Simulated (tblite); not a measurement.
# C6H13BO: geometry relaxation

The run: geometry relaxation of C6H13BO. Method and program: GFN2-xTB geometry optimisation, gas phase (tblite 0.8.0).

It belongs to a series of runs on one base structure; here: H on C replaced by CH2OCH3.

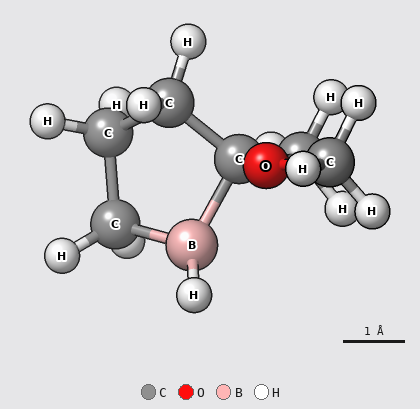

*The structure as given in the input (ball-and-stick view, seen at a tilt).*

Bond lengths as drawn: B–C 1.60 to 1.62 Å, B–H 1.18 Å, C–C 1.49 to 1.53 Å, C–H 1.09 to 1.12 Å and C–O 1.38 to 1.41 Å.

**Results in brief**

```json
{"quantity": "outcome", "value": "converged"}
{"quantity": "total energy", "value": "−673.6847 eV"}
{"quantity": "hardware", "value": "1 CPU thread, shared host"}
{"quantity": "wall time", "value": "1.2 s"}
{"quantity": "peak memory", "value": "0.18 GiB"}
```

**The input**
```
{"job": {"kind": "relax", "xc": "GFN2-xTB", "basis": "xTB"}, "charge": 0, "multiplicity": 1}
C      3.181000     0.444600     0.298600
O      1.777700     0.509700     0.409400
C      1.272600    -0.525900    -0.358300
C     -0.237100    -0.562500    -0.327400
B     -0.778700    -0.803000     1.183800
C     -2.314600    -0.390100     1.037400
C     -2.362100     0.484400    -0.204400
C     -0.921900     0.719400    -0.648500
H      3.424800     0.579500    -0.759600
H      3.547000    -0.507000     0.680200
H      3.613300     1.270400     0.902800
H      1.558100    -0.377500    -1.415200
H      1.619500    -1.486800     0.071900
H     -0.577400    -1.393100    -0.992600
H     -0.137400    -0.742300     2.171400
H     -2.948700    -1.285600     0.836600
H     -2.616600     0.144400     1.954100
H     -2.737000     1.463300     0.153400
H     -2.976300     0.046300    -0.991000
H     -0.921500     0.859600    -1.737400
H     -0.473700     1.569200    -0.111000
```

The first line tells a small driver script what to run in tblite; the rest is the geometry in Å.

Launch command:
```bash
OMP_NUM_THREADS=1 python <driver script> task.json out
```

**Output**
```
step      E/eV     max force
  0    -672.91660    2.553
  1    -673.13210    0.820
  2    -673.22072    0.721
  3    -673.29116    0.734
  4    -673.33399    0.633
  5    -673.37176    0.409
  6    -673.39843    0.346
  7    -673.41903    0.362
  8    -673.43372    0.322
  9    -673.44493    0.274
 10    -673.45505    0.247
 11    -673.46653    0.313
 12    -673.48031    0.320
 13    -673.49374    0.274
 14    -673.50234    0.206
 15    -673.50766    0.210
 16    -673.51263    0.201
 17    -673.51722    0.158
 18    -673.52147    0.161
 19    -673.52564    0.152
 20    -673.53029    0.224
 21    -673.53574    0.230
 22    -673.54149    0.190
 23    -673.54631    0.160
 24    -673.55015    0.148
 25    -673.55404    0.184
 26    -673.55865    0.175
 27    -673.56416    0.223
 28    -673.57016    0.186
 29    -673.57580    0.172
 30    -673.58061    0.175
 31    -673.58513    0.203
 32    -673.59002    0.176
 33    -673.59446    0.302
 34    -673.60024    0.189
 35    -673.60617    0.213
 36    -673.61005    0.179
 37    -673.61414    0.133
 38    -673.61849    0.177
 39    -673.62236    0.168
 40    -673.62569    0.167
 41    -673.62971    0.137
 42    -673.63454    0.145
 43    -673.63923    0.184
 44    -673.64256    0.193
 45    -673.64583    0.161
 46    -673.64864    0.139
 47    -673.65161    0.118
 48    -673.65419    0.116
 49    -673.65663    0.110
 50    -673.65904    0.091
 51    -673.66044    0.089
 52    -673.66149    0.071
 53    -673.66280    0.109
 54    -673.66438    0.091
 55    -673.66603    0.109
 56    -673.66751    0.100
 57    -673.66882    0.082
 58    -673.67018    0.079
 59    -673.67148    0.079
 60    -673.67226    0.051
 61    -673.67273    0.044
 62    -673.67314    0.037
 63    -673.67355    0.043
 64    -673.67390    0.041
 65    -673.67422    0.042
 66    -673.67456    0.043
 67    -673.67496    0.040
 68    -673.67538    0.048
 69    -673.67579    0.048
 70    -673.67620    0.054
 71    -673.67668    0.057
 72    -673.67719    0.052
 73    -673.67764    0.050
 74    -673.67801    0.046
 75    -673.67836    0.052
 76    -673.67874    0.051
 77    -673.67913    0.041
 78    -673.67946    0.051
 79    -673.67975    0.054
 80    -673.68004    0.052
 81    -673.68039    0.044
 82    -673.68083    0.046
 83    -673.68130    0.051
 84    -673.68169    0.042
 85    -673.68201    0.037
 86    -673.68233    0.044
 87    -673.68270    0.050
 88    -673.68312    0.048
 89    -673.68349    0.046
 90    -673.68368    0.038
 91    -673.68383    0.032
 92    -673.68401    0.032
 93    -673.68417    0.025
 94    -673.68430    0.027
 95    -673.68441    0.026
 96    -673.68451    0.021
 97    -673.68459    0.020
 98    -673.68464    0.012
 99    -673.68466    0.012
100    -673.68468    0.011
101    -673.68471    0.011
102    -673.68473    0.010
103    -673.68474    0.009
```

**Trajectory as extended XYZ (Å, eV, eV/Å), 5 of the 104 frames kept, from step=0 to step=103**
```
21
Properties=species:S:1:pos:R:3:forces:R:3 step=0 energy=-672.91660
C     3.1810    0.4446    0.2986   -0.0880   1.1270   0.5160
O     1.7777    0.5097    0.4094    0.6070   0.2620   0.3080
C     1.2726   -0.5259   -0.3583   -0.6070  -0.4680  -0.6710
C    -0.2371   -0.5625   -0.3274    0.3980  -1.8150   1.7510
B    -0.7787   -0.8030    1.1838   -0.3960   0.8440  -0.6300
C    -2.3146   -0.3901    1.0374    0.2900  -1.2830   0.8010
C    -2.3621    0.4844   -0.2044   -0.3080   1.5280   0.8090
C    -0.9219    0.7194   -0.6485   -0.5760   0.3110  -1.1840
H     3.4248    0.5795   -0.7596    0.4480  -0.0810   0.0420
H     3.5470   -0.5070    0.6802    0.1840  -0.1590  -0.0670
H     3.6133    1.2704    0.9028   -0.2670  -0.4350  -0.3800
H     1.5581   -0.3775   -1.4152    0.5080  -0.3170   0.0570
H     1.6195   -1.4868    0.0719    0.2450   0.0640  -0.5760
H    -0.5774   -1.3931   -0.9926    0.1970   0.6110   0.2320
H    -0.1374   -0.7423    2.1714   -0.2040  -0.4510  -0.3190
H    -2.9487   -1.2856    0.8366    0.2000   0.6250   0.6940
H    -2.6166    0.1444    1.9541   -0.4410  -0.3990  -0.5170
H    -2.7370    1.4633    0.1534   -0.4330  -0.3690  -0.7750
H    -2.9763    0.0463   -0.9910    0.0420   0.2650   0.0850
H    -0.9215    0.8596   -1.7374    0.2720   0.5390   0.1670
H    -0.4737    1.5692   -0.1110   -0.0710  -0.3990  -0.3430
21
Properties=species:S:1:pos:R:3:forces:R:3 step=26 energy=-673.55865
C     3.2480    0.5074    0.3167    0.0320   0.0250   0.0180
O     1.8506    0.4862    0.3564   -0.0220  -0.0510  -0.0040
C     1.2895   -0.5379   -0.4336   -0.0670  -0.0070   0.0160
C    -0.2154   -0.5734   -0.2130   -0.1040  -0.0370   0.0310
B    -0.8347   -0.8153    1.2143   -0.0820  -0.0540   0.1380
C    -2.3194   -0.2978    1.1083    0.0540   0.0220   0.0130
C    -2.3864    0.5347   -0.1957   -0.0240  -0.0320   0.0540
C    -0.9421    0.6968   -0.6856    0.0010  -0.0280  -0.0240
H     3.6239    0.6672   -0.7022   -0.0070  -0.0530  -0.0260
H     3.6755   -0.4225    0.7148    0.0010  -0.0190  -0.0540
H     3.5599    1.3378    0.9415    0.0570   0.0980   0.0820
H     1.5075   -0.3542   -1.5002    0.0980   0.0070   0.0190
H     1.7209   -1.5155   -0.1586    0.0550   0.0690  -0.0010
H    -0.6046   -1.4064   -0.8158    0.0540  -0.0270  -0.1050
H    -0.3509   -1.3144    2.1525    0.0180  -0.0230  -0.0800
H    -2.9935   -1.1603    1.0547   -0.0280   0.1050   0.0180
H    -2.6591    0.2763    1.9736    0.0410   0.0120  -0.0970
H    -2.8566    1.5003   -0.0223   -0.0160   0.0760  -0.0150
H    -2.9772    0.0200   -0.9565    0.0280  -0.0590   0.0480
H    -0.8731    0.8197   -1.7640   -0.0950   0.0090  -0.1470
H    -0.4718    1.5681   -0.2310    0.0070  -0.0330   0.1170
21
Properties=species:S:1:pos:R:3:forces:R:3 step=52 energy=-673.66149
C     3.2007    0.5697    0.3820   -0.0320   0.0060   0.0100
O     1.8074    0.4494    0.4838   -0.0380  -0.0170  -0.0300
C     1.2955   -0.5356   -0.3902   -0.0340  -0.0130  -0.0310
C    -0.2290   -0.6319   -0.2899   -0.0150   0.0020   0.0080
B    -0.9185   -1.0225    1.0817    0.0190  -0.0420  -0.0100
C    -2.2441   -0.1850    1.1636    0.0390   0.0170  -0.0280
C    -2.3965    0.4732   -0.2163   -0.0020   0.0380  -0.0240
C    -0.9665    0.6489   -0.7291   -0.0040  -0.0060   0.0070
H     3.5114    0.7853   -0.6500   -0.0300   0.0050   0.0110
H     3.7059   -0.3499    0.7077   -0.0100   0.0140   0.0050
H     3.4989    1.3965    1.0230   -0.0160  -0.0100   0.0390
H     1.5926   -0.2792   -1.4223   -0.0240  -0.0190  -0.0230
H     1.7450   -1.5133   -0.1467   -0.0240   0.0140   0.0030
H    -0.5211   -1.4296   -0.9909    0.0220  -0.0030   0.0170
H    -0.5452   -1.8068    1.8602    0.0380   0.0110  -0.0160
H    -3.1567   -0.6913    1.4782    0.0300  -0.0230   0.0210
H    -2.0628    0.5992    1.9046   -0.0250   0.0310   0.0500
H    -2.9359    1.4184   -0.1656    0.0050   0.0600  -0.0220
H    -2.9547   -0.1868   -0.8844    0.0450  -0.0540   0.0130
H    -0.9293    0.8021   -1.8093    0.0130   0.0240   0.0330
H    -0.5060    1.5061   -0.2356    0.0410  -0.0340  -0.0330
21
Properties=species:S:1:pos:R:3:forces:R:3 step=77 energy=-673.67913
C     3.1134    0.5917    0.4280   -0.0040  -0.0100   0.0020
O     1.7249    0.4175    0.4588   -0.0170   0.0010   0.0130
C     1.2773   -0.5761   -0.4390    0.0070   0.0070   0.0110
C    -0.2437   -0.6833   -0.3475    0.0160  -0.0160   0.0130
B    -0.8885   -1.0337    1.0571   -0.0310  -0.0150   0.0020
C    -2.1725   -0.1374    1.1863   -0.0060   0.0150   0.0300
C    -2.3679    0.4853   -0.2053    0.0080  -0.0040   0.0110
C    -0.9522    0.6219   -0.7575    0.0310  -0.0250  -0.0090
H     3.4548    0.8843   -0.5737    0.0210   0.0140  -0.0050
H     3.6374   -0.3278    0.7190    0.0140  -0.0160   0.0010
H     3.3499    1.3813    1.1380   -0.0020   0.0150   0.0030
H     1.5846   -0.3104   -1.4656    0.0090   0.0130   0.0080
H     1.7479   -1.5405   -0.1860   -0.0330  -0.0080  -0.0100
H    -0.5437   -1.4756   -1.0476   -0.0040   0.0080  -0.0010
H    -0.5028   -1.8179    1.8299    0.0180   0.0100  -0.0180
H    -3.0807   -0.6081    1.5634   -0.0040  -0.0140  -0.0110
H    -1.9360    0.6615    1.8972    0.0070  -0.0030   0.0080
H    -2.8945    1.4388   -0.1756   -0.0050   0.0260   0.0140
H    -2.9439   -0.1982   -0.8332    0.0030  -0.0090  -0.0030
H    -0.9304    0.7963   -1.8332   -0.0190  -0.0090  -0.0300
H    -0.4422    1.4473   -0.2594   -0.0080   0.0200  -0.0290
21
Properties=species:S:1:pos:R:3:forces:R:3 step=103 energy=-673.68474
C     3.0739    0.5989    0.4793   -0.0010  -0.0030   0.0000
O     1.6905    0.3839    0.4908   -0.0030  -0.0020   0.0020
C     1.2724   -0.5812   -0.4517   -0.0050   0.0010   0.0000
C    -0.2489   -0.7095   -0.3839   -0.0010   0.0010  -0.0010
B    -0.8737   -1.0452    1.0341   -0.0010   0.0000  -0.0030
C    -2.1234   -0.1106    1.2043    0.0010   0.0030   0.0020
C    -2.3559    0.5044   -0.1854    0.0000  -0.0020   0.0010
C    -0.9668    0.5836   -0.8165    0.0020   0.0000  -0.0010
H     3.4153    0.9525   -0.5031    0.0040   0.0020   0.0000
H     3.6242   -0.3179    0.7287    0.0010  -0.0030   0.0020
H     3.2804    1.3602    1.2292    0.0040  -0.0010   0.0010
H     1.5945   -0.2725   -1.4613   -0.0030  -0.0030   0.0020
H     1.7451   -1.5511   -0.2265    0.0030   0.0070  -0.0050
H    -0.5288   -1.5146   -1.0762    0.0010   0.0010   0.0010
H    -0.4811   -1.8428    1.7889    0.0010   0.0040   0.0010
H    -3.0306   -0.5529    1.6170    0.0020   0.0020  -0.0020
H    -1.8350    0.6844    1.8997    0.0020   0.0000   0.0030
H    -2.8418    1.4797   -0.1411   -0.0050  -0.0030   0.0000
H    -2.9892   -0.1623   -0.7750    0.0000  -0.0030   0.0000
H    -1.0088    0.7005   -1.9002    0.0010  -0.0020  -0.0030
H    -0.4215    1.4296   -0.3969    0.0000   0.0030   0.0020
```

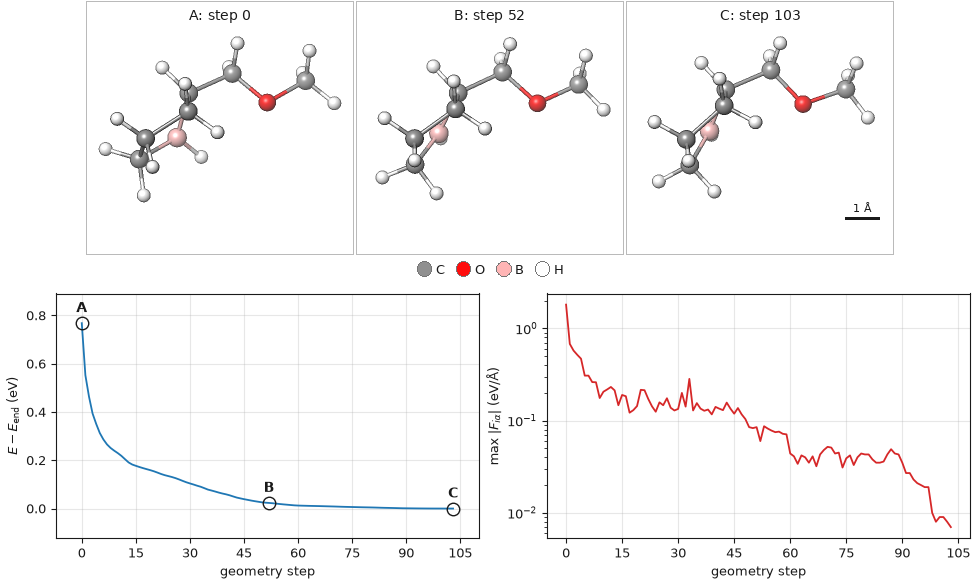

*Frames of the relaxation (ball-and-stick view, seen at a tilt) above the curves, on which the letters mark them (steps are counted from 0).*

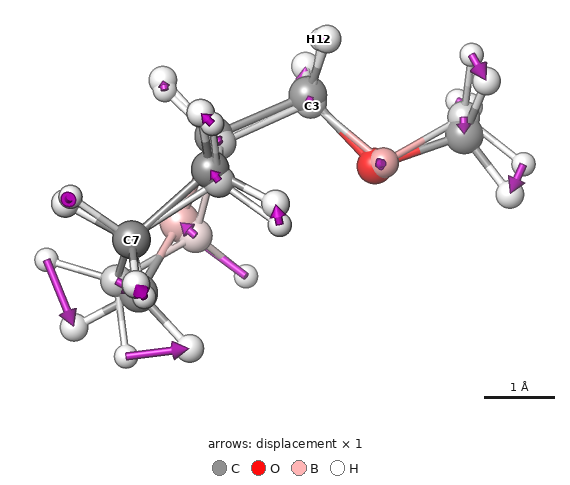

*Start (faint) and end (solid) with the displacements as pink arrows, at true length (ball-and-stick view, seen at a tilt). The two geometries are laid on each other by the best rigid fit.*

Over 103 geometry steps the energy falls by 0.768 eV. Largest force component: 1.8 eV/Å at the start, 0.007 eV/Å at the end. The atom that moves furthest after the best rigid fit is H15 (1.23 Å). By element the largest moves are H 1.23 Å, C 0.37 Å, B 0.31 Å, O 0.18 Å. Distances before and after: C4–C8 1.488 → 1.541 Å, C4–B5 1.623 → 1.585 Å, O2–C3 1.385 → 1.412 Å, B5–C6 1.597 → 1.570 Å. Among the angles that change: C6–C7–H18 104.8° → 112.9°, B5–C6–H16 110.8° → 117.5°, H16–C6–H17 112.5° → 105.9°. (Atoms are counted from 1 in the order of the input.)

Hardware: one thread of Arm Neoverse N1. The machine was shared with other jobs.
